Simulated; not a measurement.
# Calculations on CH₄F₂N₂

Part 1: Relaxation

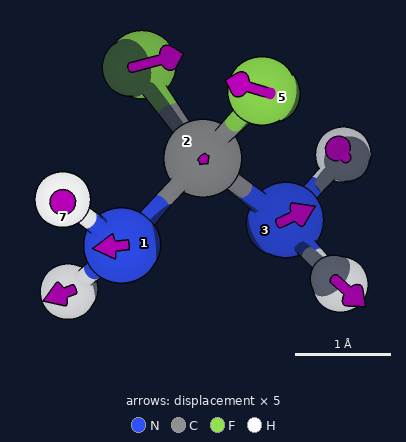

A relaxation of CH4F2N2. The starting structure is drawn faded, the final one solid; purple arrows show the displacements, magnified 5 times. The two geometries are superimposed by the best rigid fit.

The picture is a ball-and-stick view, seen at a tilt.

The run was meant to prepare an end point of a later path (torsion) calculation, from a guessed geometry; whether the relaxed structure still is that end point isn't judged here.

Computed with RKS LDA/cc-pVDZ.

The input:
```yaml
crystal:
  periodic: [false, false, false]
  atoms:
    - { symbol: "N", position_ang: [-0.5532, 0.9313, -0.4284] }
    - { symbol: C, position_ang: [0.2842, -0.0983, -0.2062] }
    - { symbol: "N", position_ang: [-0.2069, -0.7574, 0.939] }
    - { symbol: F, position_ang: [0.3626, -0.9149, -1.2608] }
    - { symbol: F, position_ang: [1.5344, 0.3515, -0.0216] }
    - { symbol: H, position_ang: [-1.499, 0.5425, -0.5938] }
    - { symbol: H, position_ang: [-0.2988, 1.3605, -1.3344] }
    - { symbol: H, position_ang: [-0.0825, -0.0374, 1.6749] }
    - { symbol: H, position_ang: [0.5477, -1.4241, 1.2142] }
basis:
  gaussian: { orbitals: cc-pVDZ }
hamiltonian:
  xc: lda
relax:
  f_tol: 0.015
  max_steps: 40
```

Launched with:
```bash
dft run input.yaml --threads 1 --pin off --max-ram 2048MiB --backend cpu --events-out ev --progress --plain --runs-dir out
```

Atoms of which element are displaced furthest, and by how much?

Answer. Fluorine: up to 0.17 Å, against 0.12 Å for hydrogen.

What happened in the run?

Answer. F4 moves most after the best rigid fit: 0.17 Å. Largest moves by element: F 0.17 Å, H 0.12 Å, N 0.10 Å, C 0.02 Å. Among the contacts that change: N1–C2 1.346 → 1.400 Å, C2–F4 1.336 → 1.381 Å, C2–N3 1.410 → 1.400 Å, N1–H6 1.036 → 1.028 Å. Bond angles that change, for instance: H8–N3–H9 99.8° → 110.1°, C2–N3–H8 102.1° → 109.8°, H6–N1–H7 103.9° → 110.1°. After 7 geometry steps the energy has fallen by 7.39 kcal/mol. The largest force component goes from 2.6 to 0.0012 eV/Å.

Part 2: Relaxation

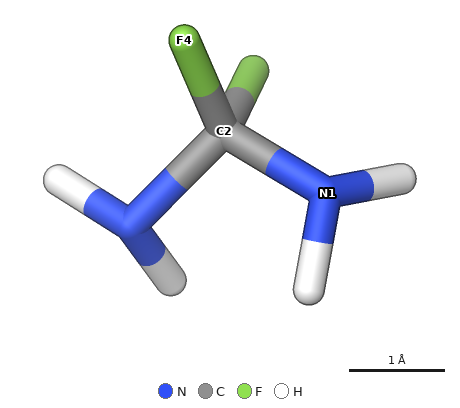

Starting structure of CH$_{4}$F$_{2}$N$_{2}$. The picture is a stick view, seen at a tilt.

The run was meant to prepare an end point of a later path (torsion) calculation, from a guessed geometry; whether the relaxed structure still is that end point isn't judged here.

Computed with an electronic-structure code, RKS LDA/cc-pVDZ.

Input file:
```yaml
crystal:
  periodic: [false, false, false]
  atoms:
    - { symbol: "N", position_ang: [-0.5532, 0.9313, -0.4284] }
    - { symbol: C, position_ang: [0.2842, -0.0983, -0.2062] }
    - { symbol: "N", position_ang: [1.25796, -0.03264, -1.22333] }
    - { symbol: F, position_ang: [0.82745, -0.04603, 1.01335] }
    - { symbol: F, position_ang: [-0.38807, -1.25868, -0.23745] }
    - { symbol: H, position_ang: [-1.499, 0.5425, -0.5938] }
    - { symbol: H, position_ang: [-0.2988, 1.3605, -1.3344] }
    - { symbol: H, position_ang: [0.69549, -0.21402, -2.07547] }
    - { symbol: H, position_ang: [1.77932, -0.93476, -1.15996] }
basis:
  gaussian: { orbitals: cc-pVDZ }
hamiltonian:
  xc: lda
relax:
  f_tol: 0.015
  max_steps: 40
```

Command:
```bash
dft run input.yaml --threads 1 --pin off --max-ram 2048MiB --backend cpu --events-out ev --progress --plain --runs-dir out
```

> What does the optimiser find from here?

The energy falls by 0.447 eV in 7 accepted moves (8 points after the start). Largest force component: 3 eV/Å at the start, 0.013 eV/Å at the end. The line search rejected the trial step at point 4 of the run, counted from 0. The largest move after the best rigid fit is that of H8, 0.33 Å. By element the largest moves are H 0.33 Å, F 0.14 Å, N 0.13 Å, C 0.11 Å. Among the contacts that change: C2–F5 1.341 → 1.393 Å, N1–C2 1.346 → 1.395 Å, C2–F4 1.336 → 1.369 Å, N1–H6 1.036 → 1.024 Å. Among the angles between lasting bonds that change: H6–N1–H7 103.9° → 114.0°, H8–N3–H9 99.8° → 108.6°, C2–N3–H8 102.1° → 109.9°.

Step by step:

```json
{"step": "0", "E − E(0), eV": "0.0000", "largest force component, eV/Å": "2.9978", "note": ""}
{"step": "1", "E − E(0), eV": "-0.3369", "largest force component, eV/Å": "0.9165", "note": ""}
{"step": "2", "E − E(0), eV": "-0.4130", "largest force component, eV/Å": "0.4513", "note": ""}
{"step": "3", "E − E(0), eV": "-0.4334", "largest force component, eV/Å": "0.4586", "note": ""}
{"step": "4", "E − E(0), eV": "-0.3043", "largest force component, eV/Å": "1.4932", "note": "rejected"}
{"step": "5", "E − E(0), eV": "-0.4456", "largest force component, eV/Å": "0.1717", "note": ""}
{"step": "6", "E − E(0), eV": "-0.4467", "largest force component, eV/Å": "0.0459", "note": ""}
{"step": "7", "E − E(0), eV": "-0.4471", "largest force component, eV/Å": "0.0192", "note": ""}
{"step": "8", "E − E(0), eV": "-0.4472", "largest force component, eV/Å": "0.0133", "note": ""}
```

Final geometry:

```xyz
9

N    -0.6251    0.9558   -0.4535
C     0.2464   -0.1234   -0.3092
N     1.2536   -0.1395   -1.2912
F     0.8787   -0.1169    0.9055
F    -0.5049   -1.2959   -0.2679
H    -1.6115    0.6873   -0.3876
H    -0.4061    1.5398   -1.2647
H     0.8679   -0.4802   -2.1832
H     2.0063   -0.7771   -0.9940
```

After the run, drawn alike:

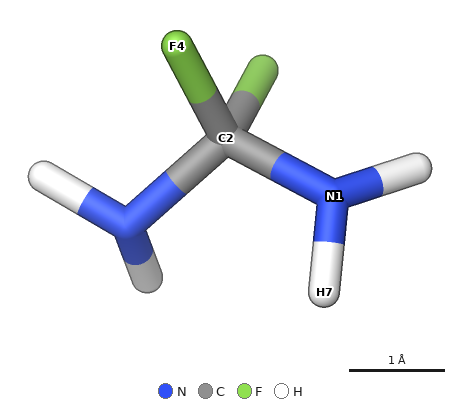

Part 3: Path

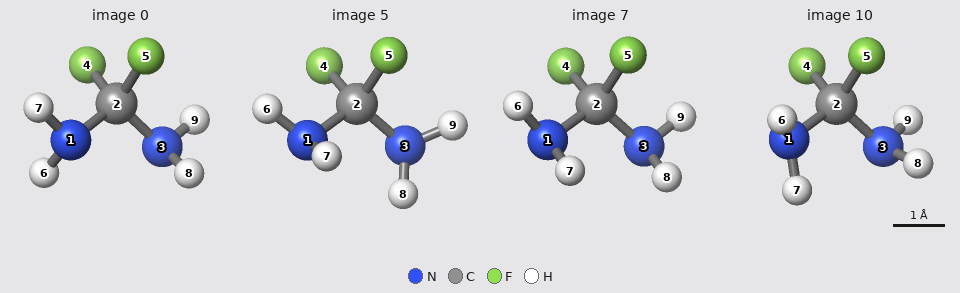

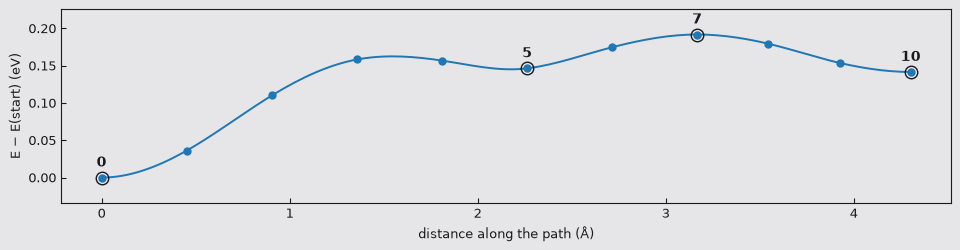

A search for the minimum-energy path of CH4F2N2 by the nudged elastic band. Images are numbered from 0 (start) to 10 (end). Style: ball-and-stick. Shown at a tilt.

Computed with RKS LDA/cc-pVDZ. Settings: 9 movable images; climbing image; force threshold 0.05 eV/Å; iteration limit 60; starting path by image-dependent pair potential.

**What happens along the path, and what is the barrier?**

The highest point, image 7, lies 0.192 eV above the start and 0.050 eV above the end; the end is at +0.142 eV relative to the start. The profile has 2 maxima (images 3, 7) with a dip at image 5 (+0.146 eV), so the process runs in steps. The path has more than one stage, and so few images may leave a stage unresolved. No bond forms or breaks between the ends. Bond angles that change up to the highest image, for instance: N1–C2–F4 114.5° → 109.1°, N1–C2–F5 106.9° → 111.4°. The band converged in 9 iterations. The largest component of the band force went from 1.4 to 0.026 eV/Å. The climbing image converged on the top of the path. Its vibrational analysis gives one imaginary mode (194i cm⁻¹), as a transition state must have.

Wall times: LDA/cc-pVDZ relaxation (2 runs, 9 atoms), 6.1 to 6.8 s each; LDA/cc-pVDZ vibrational analysis, 25 s; LDA/cc-pVDZ path search (9 atoms), 57 s. They ran on one thread of AMD EPYC 9R45 (Zen 5). This isn't a like-for-like benchmark. The hosts were shared, and the program was a development build.
